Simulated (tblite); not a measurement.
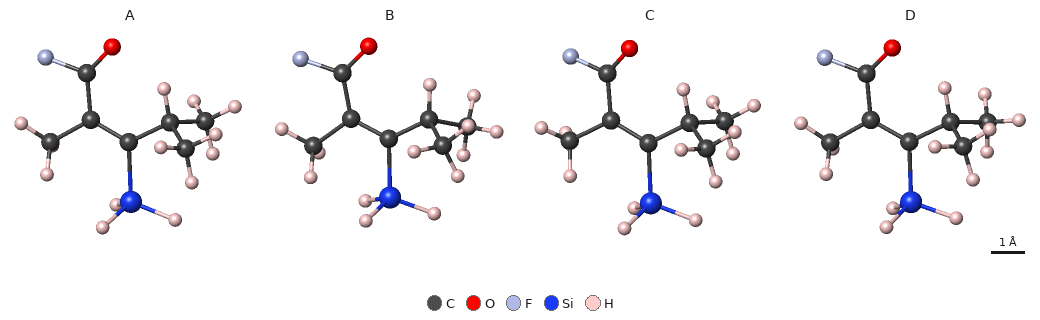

4 geometries from one relaxation of C7H13FOSi, in shuffled order. A ball-and-stick model, seen from a free direction.

All numbers below come from GFN2-xTB geometry optimisation, gas phase (tblite 0.8.0). 

**Put them in the order of the run, from the start to the converged end.**

B, D, A, C. They are steps 0, 32, 51, 128, at +78.2 kJ/mol, +6.62 kJ/mol, +1.73 kJ/mol relative to the last. Over 128 geometry steps the energy falls by 78.2 kJ/mol. The atom that moves furthest after the best rigid fit is an H atom (0.86 Å). By element the largest moves are H 0.86 Å, F 0.59 Å, C 0.19 Å, Si 0.19 Å, O 0.11 Å. Among the contacts that change: C–Si 2.830 → 3.140 Å, C–C 1.446 → 1.504 Å, C–Si 1.863 → 1.906 Å, C–C 1.310 → 1.351 Å. Bond angles that change, for instance: C–C–H 119.3° → 110.0°, C–C–C 103.3° → 110.9°, C–C–C 116.5° → 123.1°. Among other motions, groups turn about C–C by about 35°, C–C by about 30°.

The GFN2-xTB geometry optimisation behind this (23 atoms in its input) took 1 s on one thread of Arm Neoverse V2, with a peak memory of 0.18 GiB. The host was shared, so the time is rough.
